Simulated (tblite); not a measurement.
# Geometry relaxation, with input and output: C11H10O3W

System: C11H10O3W (W(o-xylene)(CO)3).
Method: GFN2-xTB geometry optimisation, gas phase (tblite 0.8.0).

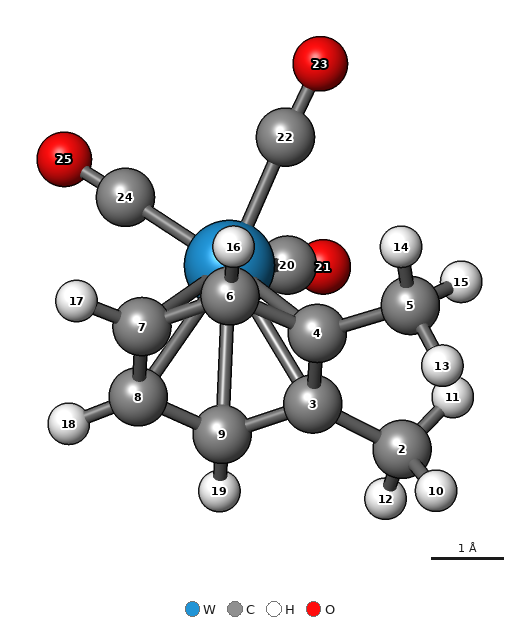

The input geometry (ball-and-stick view, seen at a tilt; atoms are numbered from 1 in the order of the input). Sticks mark near contacts. Bond lengths as drawn: C–C 1.39 to 1.49 Å, C–H 1.08 to 1.10 Å, C–O 1.13 to 1.14 Å and C–W 1.95 to 2.40 Å.

## Input
```
{"job": {"xc": "GFN2-xTB", "basis": "xTB", "kind": "relax"}, "charge": 0, "multiplicity": 1}
W     -0.408500    -0.621800    -1.042000
C      2.231800     0.694400     0.922600
C      0.890500     0.044900     0.868600
C     -0.288700     0.838600     0.861100
C     -0.214600     2.326600     0.950100
C     -1.558100     0.183000     0.894700
C     -1.653400    -1.203100     0.924900
C     -0.470600    -1.987100     0.927300
C      0.774300    -1.371600     0.895400
H      2.347900     1.228000     1.879000
H      2.370300     1.402800     0.119100
H      3.019500    -0.061900     0.865100
H      0.209000     2.639300     1.908700
H     -1.198800     2.769500     0.845400
H      0.414100     2.738200     0.152300
H     -2.453300     0.792000     0.977300
H     -2.622600    -1.680600     1.022100
H     -0.548200    -3.076300     1.009100
H      1.673100    -1.961700     0.965300
C      1.073900    -0.636100    -2.305000
O      1.966200    -0.628200    -3.017300
C     -1.145000     0.686800    -2.303600
O     -1.568700     1.484500    -3.001100
C     -1.196600    -1.908900    -2.301900
O     -1.654400    -2.667300    -3.008100
```

The first line tells a small driver script what to run in tblite; the rest is the geometry in Å.

Hardware: 1 CPU thread, shared host.

Launched with:
```bash
OMP_NUM_THREADS=1 python <driver script> task.json out
```

## Log
```
step      E/eV     max force
  0   -1180.12878    1.597
  1   -1180.09680    3.173
  2   -1180.15984    0.274
  3   -1180.16070    0.277
  4   -1180.16157    0.126
  5   -1180.16211    0.060
  6   -1180.16239    0.028
  7   -1180.16262    0.020
  8   -1180.16266    0.018
  9   -1180.16271    0.044
 10   -1180.16274    0.031
 11   -1180.16276    0.014
 12   -1180.16278    0.013
 13   -1180.16279    0.018
 14   -1180.16281    0.015
 15   -1180.16282    0.006
 16   -1180.16282    0.004
 17   -1180.16283    0.005
 18   -1180.16283    0.006
 19   -1180.16284    0.005
 20   -1180.16284    0.004
 21   -1180.16284    0.003
 22   -1180.16284    0.003
 23   -1180.16284    0.004
 24   -1180.16285    0.004
 25   -1180.16285    0.003
```

## Trajectory as extended XYZ (Å, eV, eV/Å), 4 of the 12 frames kept, from step=0 to step=25
```
25
Properties=species:S:1:pos:R:3:forces:R:3 step=0 energy=-1180.12878
W    -0.4085   -0.6218   -1.0420   -0.3690   0.0340  -0.0450
C     2.2318    0.6944    0.9226    0.3360  -0.2100   0.5610
C     0.8905    0.0449    0.8686   -0.6980   0.2700  -0.1730
C    -0.2887    0.8386    0.8611    0.1590  -0.6500   0.1000
C    -0.2146    2.3266    0.9501    0.1900   0.2580  -0.1930
C    -1.5581    0.1830    0.8947    0.2740   0.2670   0.0350
C    -1.6534   -1.2031    0.9249    0.0660  -0.1370   0.0570
C    -0.4706   -1.9871    0.9273   -0.2750  -0.3810  -0.0420
C     0.7743   -1.3716    0.8954   -0.0620   0.2680   0.0410
H     2.3479    1.2280    1.8790   -0.0100  -0.0720  -0.2540
H     2.3703    1.4028    0.1191    0.0260   0.1790  -0.1860
H     3.0195   -0.0619    0.8651   -0.0600   0.1440  -0.0350
H     0.2090    2.6393    1.9087   -0.0110  -0.0440  -0.0620
H    -1.1988    2.7695    0.8454   -0.1340   0.0400   0.0390
H     0.4141    2.7382    0.1523   -0.0440  -0.0700   0.1650
H    -2.4533    0.7920    0.9773    0.0030  -0.0200  -0.0420
H    -2.6226   -1.6806    1.0221    0.0280  -0.0190  -0.0130
H    -0.5482   -3.0763    1.0091    0.0380   0.3120  -0.0060
H     1.6731   -1.9617    0.9653    0.2000  -0.1610   0.0100
C     1.0739   -0.6361   -2.3050   -0.3640  -0.0170   0.2190
O     1.9662   -0.6282   -3.0173    0.4980   0.0040  -0.3690
C    -1.1450    0.6868   -2.3036    0.3500  -0.5260   0.4710
O    -1.5687    1.4845   -3.0011   -0.2510   0.4290  -0.3770
C    -1.1966   -1.9089   -2.3019    0.7030   1.0520   0.9740
O    -1.6544   -2.6673   -3.0081   -0.5920  -0.9490  -0.8730
25
Properties=species:S:1:pos:R:3:forces:R:3 step=9 energy=-1180.16271
W    -0.4159   -0.6203   -1.0403   -0.0100   0.0000  -0.0030
C     2.2357    0.6902    0.9315    0.0080   0.0060   0.0000
C     0.8810    0.0490    0.8640   -0.0010   0.0050   0.0080
C    -0.2883    0.8323    0.8692    0.0000  -0.0020  -0.0050
C    -0.2151    2.3297    0.9446    0.0030  -0.0030   0.0060
C    -1.5526    0.1844    0.9004   -0.0060   0.0010  -0.0020
C    -1.6534   -1.2055    0.9302   -0.0030  -0.0050   0.0010
C    -0.4763   -1.9914    0.9236   -0.0050  -0.0020   0.0080
C     0.7696   -1.3675    0.8965    0.0020  -0.0010  -0.0010
H     2.3499    1.2294    1.8735    0.0050   0.0000   0.0060
H     2.3725    1.4046    0.1207    0.0020   0.0060  -0.0060
H     3.0224   -0.0580    0.8630    0.0040   0.0000   0.0000
H     0.2090    2.6361    1.9028   -0.0010   0.0030   0.0050
H    -1.2051    2.7710    0.8488    0.0100  -0.0030  -0.0040
H     0.4188    2.7349    0.1565   -0.0090  -0.0090  -0.0020
H    -2.4501    0.7908    0.9716   -0.0020   0.0020  -0.0050
H    -2.6226   -1.6828    1.0212   -0.0020  -0.0020   0.0020
H    -0.5468   -3.0700    1.0109    0.0010  -0.0010   0.0010
H     1.6740   -1.9634    0.9645    0.0020  -0.0040  -0.0050
C     1.0699   -0.6365   -2.3106   -0.0280   0.0010   0.0260
O     1.9722   -0.6290   -3.0184    0.0340  -0.0040  -0.0270
C    -1.1406    0.6860   -2.3010   -0.0140   0.0270  -0.0210
O    -1.5707    1.4852   -3.0031    0.0100  -0.0200   0.0150
C    -1.1908   -1.9030   -2.3003   -0.0020   0.0030   0.0000
O    -1.6575   -2.6720   -3.0107    0.0030   0.0010   0.0020
25
Properties=species:S:1:pos:R:3:forces:R:3 step=15 energy=-1180.16282
W    -0.4169   -0.6192   -1.0407    0.0020   0.0010   0.0020
C     2.2366    0.6912    0.9318   -0.0020  -0.0010   0.0010
C     0.8813    0.0494    0.8651    0.0020  -0.0010   0.0010
C    -0.2886    0.8315    0.8701    0.0030  -0.0010   0.0010
C    -0.2149    2.3287    0.9455   -0.0010   0.0010  -0.0010
C    -1.5534    0.1839    0.9001    0.0010   0.0010  -0.0010
C    -1.6543   -1.2060    0.9312    0.0030   0.0000  -0.0050
C    -0.4767   -1.9912    0.9250    0.0020   0.0000  -0.0010
C     0.7693   -1.3673    0.8964    0.0020   0.0000  -0.0010
H     2.3520    1.2298    1.8744    0.0000  -0.0010  -0.0030
H     2.3733    1.4059    0.1207   -0.0030   0.0000   0.0040
H     3.0235   -0.0569    0.8627   -0.0030   0.0010  -0.0010
H     0.2090    2.6363    1.9035    0.0010   0.0000   0.0000
H    -1.2041    2.7706    0.8484   -0.0040   0.0000   0.0010
H     0.4179    2.7321    0.1559    0.0030  -0.0010   0.0000
H    -2.4506    0.7911    0.9692   -0.0020  -0.0010  -0.0010
H    -2.6234   -1.6838    1.0218    0.0020   0.0010   0.0020
H    -0.5464   -3.0700    1.0116    0.0000   0.0020   0.0020
H     1.6735   -1.9639    0.9627   -0.0010   0.0000  -0.0030
C     1.0698   -0.6364   -2.3106   -0.0030   0.0000   0.0040
O     1.9728   -0.6305   -3.0183   -0.0020  -0.0030   0.0020
C    -1.1413    0.6875   -2.3015   -0.0030   0.0030  -0.0040
O    -1.5712    1.4856   -3.0045    0.0010  -0.0010   0.0010
C    -1.1914   -1.9020   -2.3008    0.0000   0.0020   0.0020
O    -1.6568   -2.6724   -3.0105    0.0000   0.0000  -0.0010
25
Properties=species:S:1:pos:R:3:forces:R:3 step=25 energy=-1180.16285
W    -0.4176   -0.6183   -1.0402   -0.0010   0.0000   0.0000
C     2.2363    0.6914    0.9325   -0.0010  -0.0010  -0.0010
C     0.8814    0.0494    0.8656    0.0000   0.0000   0.0010
C    -0.2885    0.8315    0.8707    0.0000   0.0000  -0.0010
C    -0.2147    2.3287    0.9455    0.0000   0.0010   0.0000
C    -1.5533    0.1839    0.8994    0.0010   0.0000   0.0020
C    -1.6537   -1.2061    0.9310    0.0000   0.0000  -0.0020
C    -0.4762   -1.9912    0.9248    0.0000   0.0000   0.0030
C     0.7698   -1.3673    0.8955    0.0000   0.0000   0.0000
H     2.3522    1.2290    1.8755    0.0000  -0.0020  -0.0010
H     2.3718    1.4071    0.1221    0.0010   0.0010   0.0020
H     3.0232   -0.0566    0.8617    0.0000   0.0020   0.0000
H     0.2095    2.6369    1.9032    0.0000  -0.0010   0.0000
H    -1.2041    2.7703    0.8484   -0.0010   0.0010   0.0000
H     0.4184    2.7314    0.1558    0.0000   0.0000   0.0000
H    -2.4509    0.7907    0.9674    0.0000   0.0000   0.0010
H    -2.6227   -1.6840    1.0222    0.0000   0.0000   0.0010
H    -0.5460   -3.0699    1.0126    0.0010   0.0010  -0.0020
H     1.6741   -1.9639    0.9602    0.0000   0.0000   0.0000
C     1.0689   -0.6369   -2.3098    0.0020  -0.0020   0.0010
O     1.9722   -0.6335   -3.0170    0.0000  -0.0010  -0.0010
C    -1.1419    0.6883   -2.3015    0.0000  -0.0010   0.0010
O    -1.5714    1.4857   -3.0055    0.0000   0.0010   0.0000
C    -1.1917   -1.9009   -2.3005   -0.0010  -0.0010  -0.0010
O    -1.6559   -2.6716   -3.0106    0.0000   0.0010  -0.0010
```

## Results in brief

| quantity | value |
| --- | --- |
| outcome | converged |
| total energy | −1180.1628 eV |
| wall time | 0.74 s |
| peak memory | 0.17 GiB |

Hardware: one thread of Arm Neoverse N1. The machine was shared with other jobs.
